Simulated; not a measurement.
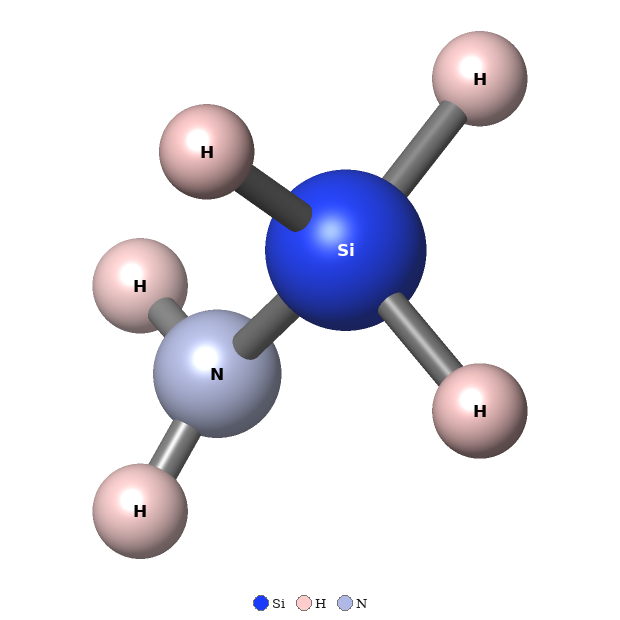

The computed structure is the end point of a PBE0-D4/def2-TZVP optimisation. Level of theory: RKS PBE0-D4/def2-TZVP.

Computed properties:

The species is H5NSi.
- dipole moment: 1.37 D
- harmonic zero-point energy: 132.0 kJ/mol
- dispersion correction: −6.7 kJ/mol

Timing: the PBE0-D4/def2-TZVP vibrational analysis behind this (7 atoms in its input) needed 17 s of wall time on 4 threads of Arm Neoverse V1. The host was shared, so the time is rough. The program was a development build.
